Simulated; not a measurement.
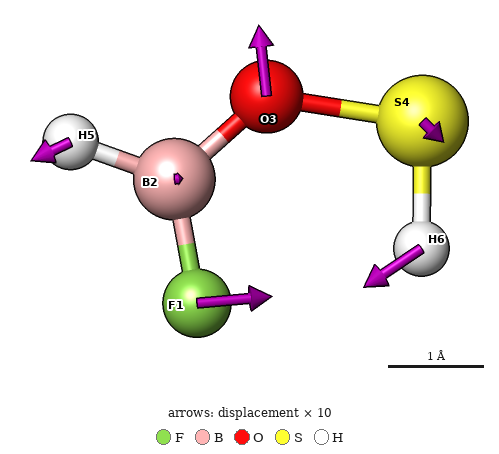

A relaxation of BH2SOF. The starting structure is drawn; purple arrows show the displacements, magnified 10 times. The two geometries are superimposed by the best rigid fit.

A ball-and-stick model, seen face on.

The run was meant to prepare an end point of a later path (hydrogen shift) calculation, from a guessed geometry; whether the relaxed structure still is that end point isn't judged here.

These are results of RKS PBE-D4/def2-SVP, not measurements.

Input
```yaml
crystal:
  periodic: [false, false, false]
  atoms:
    - { symbol: F, position_ang: [-1.25268, -0.04733, -0.7205] }
    - { symbol: B, position_ang: [0.03933, 0.24859, -0.86137] }
    - { symbol: O, position_ang: [0.88296, 0.13839, 0.14388] }
    - { symbol: S, position_ang: [0.6031, -0.35118, 1.7194] }
    - { symbol: H, position_ang: [0.44259, 0.61368, -1.89519] }
    - { symbol: H, position_ang: [-0.71531, -0.60216, 1.61378] }
basis:
  gaussian: { orbitals: def2-SVP }
hamiltonian:
  xc: pbe
  dispersion: d4
relax:
  f_tol: 0.02
  max_steps: 50
output:
  orbitals: {}
```

Command:
```bash
dft run input.yaml --threads 1 --pin off --max-ram 2048MiB --backend cpu --events-out ev --progress --plain --runs-dir out
```

Question: Describe the change and its energy.

Answer: After 5 geometry steps the energy has fallen by 2.34 kcal/mol. Largest force component: 1.5 eV/Å at the start, 0.006 eV/Å at the end. F1 moves most after the best rigid fit: 0.082 Å. Largest moves by element: F 0.082 Å, O 0.077 Å, H 0.076 Å, S 0.033 Å, B 0.010 Å. Among the contacts that change: O3–S4 1.673 → 1.723 Å, B2–H5 1.168 → 1.212 Å, B2–O3 1.317 → 1.355 Å, S4–H6 1.346 → 1.369 Å. Bond angles that change, for instance: B2–O3–S4 129.5° → 123.5°. The run took 25 s on 1 thread of Intel(R) Xeon(R) Processor @ 2.50GHz (Skylake/Cascade Lake) (shared host), peak memory 0.16 GiB.
